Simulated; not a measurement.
# CH4AlCl: molecular dynamics, part 2 of 2

Purpose: to follow the molecule's vibrations and see whether its bonds hold. The start is relaxed first. Runs: 150 steps of 0.5 fs under a Nosé-Hoover thermostat at 300 K; 150 steps of 1 fs at constant energy, with velocities drawn for 1000 K.

RKS B3LYP/def2-SVPD.

## Step 6: Frames from the trajectory

Positions (Å) and forces (eV/Å):

```xyz
7
time_fs=9.5 T=119 dE=0.1179
Al   -0.003   -0.018    0.011   -0.009    0.434   -0.253
C    -0.043    0.015    1.924   -0.173   -0.565    1.074
H    -0.930   -0.406    2.465    0.384    0.226   -0.547
H     0.809   -0.612    2.210    0.236   -0.512    0.133
H     0.226    0.929    2.462   -0.161    0.584   -0.234
H     1.271    0.035   -0.905    0.127   -0.093    0.070
Cl   -1.821    0.010   -1.059   -0.403   -0.075   -0.243
7
time_fs=19.0 T=89 dE=0.1387
Al   -0.016   -0.019    0.009    0.408    0.279    0.052
C    -0.023    0.015    1.947   -1.431   -0.827   -0.406
H    -0.938   -0.485    2.397    0.799    0.668   -0.353
H     0.819   -0.644    2.124    0.705   -0.049    0.727
H     0.107    1.031    2.328    0.207    0.025    0.337
H     1.303   -0.005   -0.866   -0.050   -0.061    0.068
Cl   -1.815    0.011   -1.058   -0.638   -0.035   -0.424
7
time_fs=28.0 T=214 dE=0.0597
Al   -0.017   -0.012    0.008    0.658   -0.196    0.273
C     0.000   -0.015    1.947   -0.781    0.112    0.531
H    -0.964   -0.432    2.372    0.952    0.266   -0.185
H     0.889   -0.486    2.400   -0.198   -0.308   -0.127
H     0.076    1.030    2.308   -0.210    0.024   -0.070
H     1.327   -0.085   -0.803    0.002    0.056   -0.187
Cl   -1.823    0.012   -1.066   -0.423    0.045   -0.234
7
time_fs=37.5 T=155 dE=0.1007
Al    0.002   -0.010    0.015    0.345   -0.538    0.006
C     0.022   -0.026    1.961   -0.745    0.447    0.881
H    -0.904   -0.433    2.425    0.106   -0.032   -0.373
H     0.837   -0.447    2.583    0.120    0.083   -0.602
H    -0.050    1.051    2.252    0.187   -0.185   -0.037
H     1.321   -0.123   -0.853   -0.127    0.136   -0.035
Cl   -1.842    0.014   -1.079    0.115    0.090    0.160
7
time_fs=47.0 T=182 dE=0.0881
Al    0.030   -0.024    0.023   -0.554   -0.167   -0.123
C     0.003   -0.007    2.004    0.921    0.375   -1.195
H    -0.883   -0.522    2.339   -0.498   -0.286    0.496
H     0.940   -0.439    2.426   -0.543    0.292   -0.033
H    -0.076    1.075    2.231    0.046   -0.260    0.364
H     1.259   -0.059   -0.955    0.127    0.031    0.064
Cl   -1.858    0.018   -1.089    0.502    0.014    0.428
7
time_fs=56.0 T=146 dE=0.1163
Al    0.043   -0.042    0.026   -0.921    0.495   -0.457
C    -0.021    0.018    1.986    1.824    0.508   -0.428
H    -0.804   -0.577    2.390   -0.946   -0.764    0.523
H     0.966   -0.377    2.341   -0.501   -0.013   -0.026
H    -0.080    1.020    2.451   -0.161    0.003   -0.323
H     1.258    0.026   -0.984    0.055   -0.122    0.244
Cl   -1.862    0.022   -1.090    0.650   -0.107    0.467
7
time_fs=65.5 T=171 dE=0.1049
Al    0.028   -0.048    0.017   -0.638    0.524   -0.146
C    -0.018    0.033    1.960    0.806   -0.390    0.339
H    -0.725   -0.636    2.427   -0.877   -0.524    0.032
H     0.938   -0.387    2.341    0.069    0.399   -0.123
H    -0.190    0.988    2.478    0.141    0.241   -0.316
H     1.330    0.024   -0.859    0.033   -0.142   -0.030
Cl   -1.852    0.025   -1.080    0.467   -0.107    0.244
7
time_fs=75.0 T=211 dE=0.0894
Al   -0.005   -0.038    0.002    0.680    0.036    0.433
C    -0.006    0.007    1.965   -0.336    0.181   -0.968
H    -0.807   -0.679    2.291    0.314    0.132    0.456
H     1.001   -0.220    2.333   -0.090   -0.288    0.253
H    -0.245    1.042    2.253   -0.169   -0.050    0.243
H     1.395   -0.092   -0.740   -0.215   -0.006   -0.237
Cl   -1.831    0.025   -1.063   -0.184   -0.005   -0.179
```

Reading of run 1. Against a set 300 K the second half averages 174 K with a spread of 46 K; 14 meV/atom has gone into potential energy, and a thermostat that acts over some 100 fs has not made it up in 75 fs. The conserved energy strays from its start by at most 0.13 meV/atom, 0.8 % of the mean kinetic energy, which is good for a step of 0.5 fs. The bonding pattern survives the run.

## Step 7: Run 2

150 steps of 1 fs at constant energy, with velocities drawn for 1000 K, from the relaxed start. H is given a mass of 2.014 u.

Contents of input.yaml:

```yaml
crystal:
  periodic: [false, false, false]
  atoms:
    - { symbol: Al, position_ang: [0.012142, -0.005356, 0.00734] }
    - { symbol: C, position_ang: [-0.022423, -0.009735, 1.955669] }
    - { symbol: H, position_ang: [-1.001006, -0.301629, 2.36484] }
    - { symbol: H, position_ang: [0.742127, -0.689318, 2.367432] }
    - { symbol: H, position_ang: [0.211163, 0.99545, 2.347167] }
    - { symbol: H, position_ang: [1.313858, 0.004372, -0.880153] }
    - { symbol: Cl, position_ang: [-1.836061, 0.006216, -1.065796] }
basis:
  gaussian: { orbitals: def2-SVPD }
hamiltonian:
  xc: b3lyp
md:
  timestep: 1.0
  n_steps: 150
  ensemble: nve
  temperature: 1000.0
  initial_velocities: maxwell_boltzmann
  seed: 484914
  masses: [{ species: H, mass: 2.014 }]
```

Launch:

```sh
$ dft run input.yaml --threads 2 --pin off --max-ram 3072MiB --backend cpu --events-out ev --progress --plain --runs-dir out
```

Standard output, shortened:

```text
Warning: RAYON_NUM_THREADS=2 ignored (pool sized by the plan → 2); use --threads N
[...]
Functional definition: B3LYP
[...]
1047 factors; integrals over basis functions are off by at most 4.0e-4 eV
[...]
mean field -20218.35236218 eV, -743.0107448187 hartree, gradient 2.4e-5 eV, S^2 0.000000; 0 other end points of the search recorded, 0 dependent functions left out
[...]
reference -20218.35263107 eV, -743.0107547003 hartree; 20, 20 occupied and 83, 83 virtual orbitals, 1047 factors
md step     0: t =     0.00 fs  T =  1000.0 K  F+E_penalty+E_count = -20218.35236218 eV  E_kin = 0.646300 eV  conserved = -20217.70606219 eV  (26 SCF iters)
[...]
md step    19: t =    19.00 fs  T =   200.2 K  F+E_penalty+E_count = -20217.82492099 eV  E_kin = 0.129402 eV  conserved = -20217.69551868 eV  (25 SCF iters)
[...]
md step    38: t =    38.00 fs  T =   732.1 K  F+E_penalty+E_count = -20218.17506011 eV  E_kin = 0.473167 eV  conserved = -20217.70189269 eV  (25 SCF iters)
[...]
md step    57: t =    57.00 fs  T =   302.1 K  F+E_penalty+E_count = -20217.89389007 eV  E_kin = 0.195267 eV  conserved = -20217.69862281 eV  (25 SCF iters)
[...]
md step    74: t =    74.00 fs  T =   525.6 K  F+E_penalty+E_count = -20218.03724191 eV  E_kin = 0.339701 eV  conserved = -20217.69754112 eV  (25 SCF iters)
md step    75: t =    75.00 fs  T =   519.8 K  F+E_penalty+E_count = -20218.03294371 eV  E_kin = 0.335924 eV  conserved = -20217.69701986 eV  (25 SCF iters)
```

## Step 8: More of the same log: dynamics from the start

The log, continued, shortened:

```text
md step    76: t =    76.00 fs  T =   589.5 K  F+E_penalty+E_count = -20218.08002231 eV  E_kin = 0.380995 eV  conserved = -20217.69902701 eV  (25 SCF iters)
[...]
md step    94: t =    94.00 fs  T =   512.0 K  F+E_penalty+E_count = -20218.03436438 eV  E_kin = 0.330915 eV  conserved = -20217.70344957 eV  (25 SCF iters)
[...]
md step   112: t =   112.00 fs  T =   475.4 K  F+E_penalty+E_count = -20218.00315837 eV  E_kin = 0.307231 eV  conserved = -20217.69592697 eV  (25 SCF iters)
[...]
md step   130: t =   130.00 fs  T =   302.3 K  F+E_penalty+E_count = -20217.89275978 eV  E_kin = 0.195404 eV  conserved = -20217.69735588 eV  (26 SCF iters)
[...]
md step   148: t =   148.00 fs  T =   828.8 K  F+E_penalty+E_count = -20218.23970466 eV  E_kin = 0.535623 eV  conserved = -20217.70408180 eV  (25 SCF iters)
[...]
md step   149: t =   149.00 fs  T =   813.7 K  F+E_penalty+E_count = -20218.23030224 eV  E_kin = 0.525875 eV  conserved = -20217.70442736 eV  (25 SCF iters)
[...]
md step   150: t =   150.00 fs  T =   699.2 K  F+E_penalty+E_count = -20218.15240025 eV  E_kin = 0.451893 eV  conserved = -20217.70050745 eV  (25 SCF iters)
Total energy: -20218.15266566 eV, -743.0034061069 hartree
Atom 0 at     0.054509    -0.156754    -0.018946 Å, force     0.448703    -0.230540    -0.362075 eV/Å
Atom 1 at    -0.085480     0.056928     1.921288 Å, force     1.269786    -1.747882    -1.306519 eV/Å
Atom 2 at    -0.363398    -0.863269     2.434695 Å, force     0.003692    -0.314075     0.187057 eV/Å
Atom 3 at     0.762517     0.504615     2.385723 Å, force     1.026206     0.359781     0.600031 eV/Å
Atom 4 at    -0.881115     0.708022     1.982189 Å, force    -2.273416     1.817568     0.477548 eV/Å
Atom 5 at     1.287679    -0.459310    -1.033663 Å, force    -0.406801     0.119819     0.497394 eV/Å
Atom 6 at    -1.820782     0.105611    -1.009691 Å, force    -0.068170    -0.004671    -0.093436 eV/Å
Dipole moment:     0.307238    -0.020611     0.337877 e Å
```

It took 4.2 min on 2 threads of Arm Neoverse V2, shared host; peak memory 0.2 GiB.

## Step 9: What the atoms did

The trajectory, every 11 steps (energies from step 0):

```csv
time (fs),T (K),potential energy change (meV/atom),total energy change (meV/atom)
0.0,1000,0.0,0.00
11.0,330,63.3,1.49
22.0,456,51.1,0.91
33.0,678,30.7,1.00
44.0,402,56.2,0.99
55.0,432,52.8,0.42
66.0,406,56.2,1.39
77.0,686,29.5,0.50
88.0,451,51.4,0.67
99.0,433,53.6,1.24
110.0,752,23.6,0.68
121.0,319,64.7,1.82
132.0,580,39.2,0.44
143.0,381,58.6,1.43
150.0,699,28.6,0.79
```

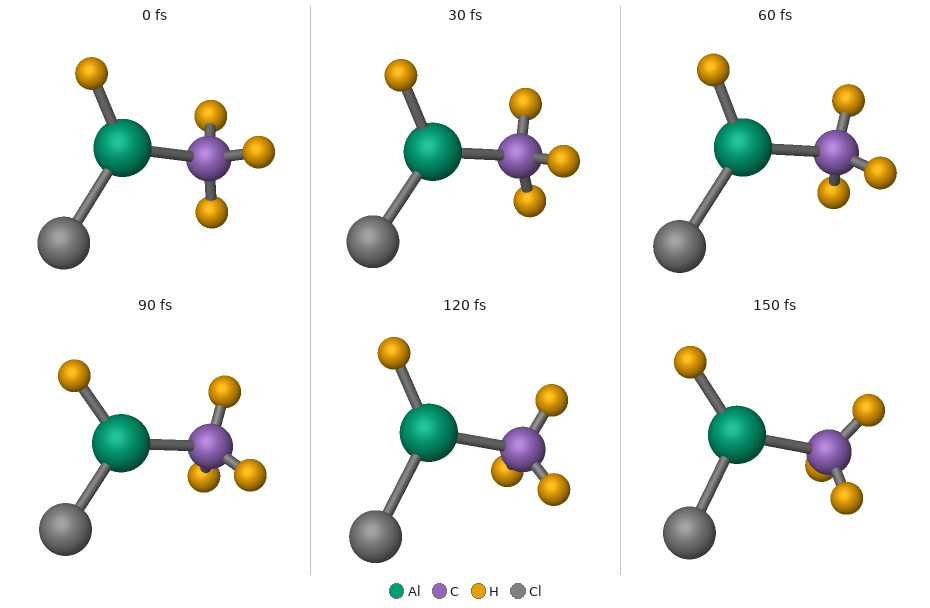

Six frames of the run, seen from a chosen angle. Sticks join atoms within a bonding distance in each frame.

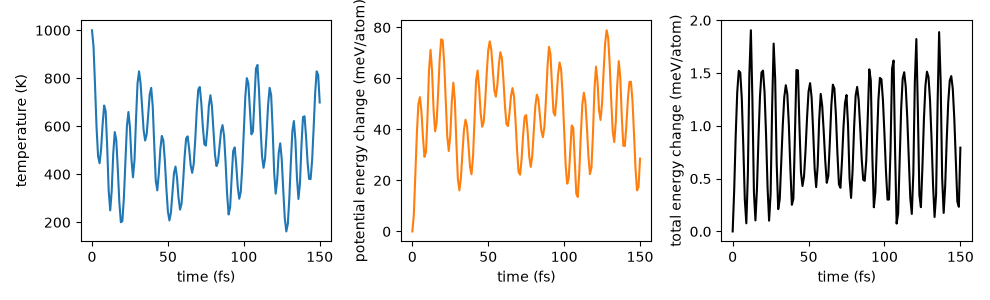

Time series of the run, each on its own scale.

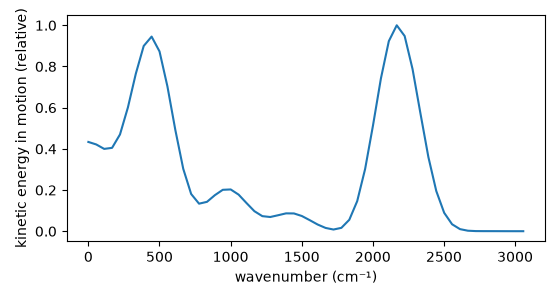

Power spectrum of the mass-weighted velocities; a run of 150 fs resolves no finer than about 440 cm⁻¹.

Maxima of the velocity power spectrum (cm⁻¹, relative height; resolution about 440 cm⁻¹): 440 (95), 1000 (20), 1390 (9), 2170 (100).

## Step 10: Snapshots as a file

Positions (Å) and forces (eV/Å):

```xyz
7
time_fs=19.0 T=200 dE=0.5274
Al   -0.082   -0.027    0.038    1.018   -0.209    0.157
C    -0.013   -0.021    1.909    0.451   -0.788    2.803
H    -0.941   -0.386    2.546    1.871    0.487   -1.212
H     1.004   -0.575    2.235   -2.192    1.123   -0.361
H     0.115    1.071    2.172    0.072   -0.694    0.057
H     1.100   -0.004   -0.915    0.969    0.019   -0.322
Cl   -1.768    0.021   -1.064   -2.190    0.061   -1.122
7
time_fs=38.0 T=732 dE=0.1773
Al   -0.018   -0.067    0.049   -0.702    0.179    0.266
C     0.042    0.005    2.023    0.777    0.407    0.759
H    -0.735   -0.558    2.611    0.360    0.705   -0.435
H     1.051   -0.398    2.392   -1.017    0.409   -0.540
H     0.070    1.129    2.316   -0.314   -1.553   -0.235
H     1.312   -0.010   -0.744    0.254   -0.052   -0.322
Cl   -1.859    0.040   -1.142    0.642   -0.094    0.507
7
time_fs=56.0 T=385 dE=0.4015
Al    0.019   -0.083    0.062   -0.381    0.436   -0.119
C     0.105    0.020    2.083   -1.302    2.115   -1.649
H    -0.653   -0.550    2.545   -1.062   -1.371    0.715
H     1.064   -0.263    2.419    1.496   -0.469    0.561
H    -0.149    1.041    2.501    0.503   -0.482   -0.614
H     1.450   -0.121   -0.719   -0.739   -0.075    0.082
Cl   -1.910    0.050   -1.182    1.486   -0.153    1.023
7
time_fs=75.0 T=520 dE=0.3194
Al   -0.036   -0.057    0.075    0.246   -0.396   -1.136
C     0.044    0.034    2.012    0.205   -2.167   -2.193
H    -0.515   -0.771    2.447   -0.916   -0.378    0.558
H     1.037   -0.135    2.314    1.900   -0.324    0.369
H    -0.188    0.967    2.344   -1.311    2.998    1.413
H     1.199   -0.373   -0.938   -0.338    0.194    0.536
Cl   -1.837    0.048   -1.134    0.215    0.074    0.453
7
time_fs=94.0 T=512 dE=0.3180
Al   -0.088   -0.062    0.017    2.076   -0.594    0.737
C     0.009    0.038    1.925    0.310   -0.304    1.258
H    -0.566   -0.782    2.446    0.683    0.132   -0.529
H     1.116   -0.012    2.216   -1.345    0.105    0.000
H    -0.495    0.908    2.385    0.462    0.253   -0.184
H     1.110   -0.486   -0.905    0.292    0.090    0.065
Cl   -1.765    0.055   -1.059   -2.479    0.318   -1.346
7
time_fs=112.0 T=475 dE=0.3492
Al    0.042   -0.124    0.007   -1.206    0.454    0.293
C    -0.034    0.063    1.947    0.378    1.492    1.465
H    -0.427   -0.934    2.313   -0.052    1.022    0.111
H     1.031    0.159    2.399   -1.411   -0.168   -0.677
H    -0.639    1.029    2.370    1.052   -2.507   -0.906
H     1.331   -0.446   -0.741    0.546   -0.191   -0.550
Cl   -1.857    0.084   -1.071    0.692   -0.102    0.264
7
time_fs=131.0 T=451 dE=0.3608
Al    0.131   -0.164    0.005   -1.592    0.416   -0.171
C    -0.025    0.071    1.948   -1.862    0.565    0.957
H    -0.448   -0.852    2.442    0.436    0.355   -0.451
H     0.895    0.330    2.518   -0.351    0.047   -0.318
H    -0.895    0.836    2.201    1.770   -1.060   -0.537
H     1.454   -0.432   -0.794   -0.079   -0.047   -0.193
Cl   -1.911    0.106   -1.071    1.678   -0.276    0.712
7
time_fs=150.0 T=699 dE=0.2000
Al    0.054   -0.157   -0.019    0.449   -0.231   -0.362
C    -0.086    0.057    1.921    1.270   -1.748   -1.306
H    -0.363   -0.863    2.435    0.004   -0.314    0.187
H     0.762    0.505    2.386    1.026    0.360    0.600
H    -0.881    0.708    1.982   -2.273    1.818    0.477
H     1.288   -0.459   -1.034   -0.407    0.120    0.497
Cl   -1.821    0.106   -1.010   -0.068   -0.005   -0.093
```

Reading of run 2. The temperature starts at 1000 K and averages 524 K in the second half, where it ranges from 162 to 856 K. About half is expected from a start at a minimum: kinetic energy passes into potential energy until both shares match. The total energy strays from its start by at most 1.91 meV/atom, 4.0 % of the mean kinetic energy, fair for a step of 1 fs. The bonds all hold.

## Step 11: Outcome

This closing draws on all 2 parts.

```
                                     quantity                                    value
                      relaxation of the start                  3 moves, 0.096 eV lower
                                run 1: length                      150 steps of 0.5 fs
      run 1: temperature, first and last step                            300 and 211 K
              run 1: temperature, second half             mean 174 K, from 76 to 290 K
         run 1: potential energy, second half  +14 meV/atom from this run's first step
run 1: largest change of the conserved energy                            0.13 meV/atom
                run 1: bonds formed or broken                                        0
                                run 2: length                        150 steps of 1 fs
      run 2: temperature, first and last step                           1000 and 699 K
              run 2: temperature, second half            mean 524 K, from 162 to 856 K
         run 2: potential energy, second half  +45 meV/atom from this run's first step
    run 2: largest change of the total energy                            1.91 meV/atom
                run 2: bonds formed or broken                                        0
```

What this shows: Mean temperatures of the second halves: 174 K, 524 K. No bond formed or broke in any run. A run of 150 fs with 7 atoms shows the motion but fixes no equilibrium value. The nuclei move classically, without zero-point motion, which matters most for hydrogen.
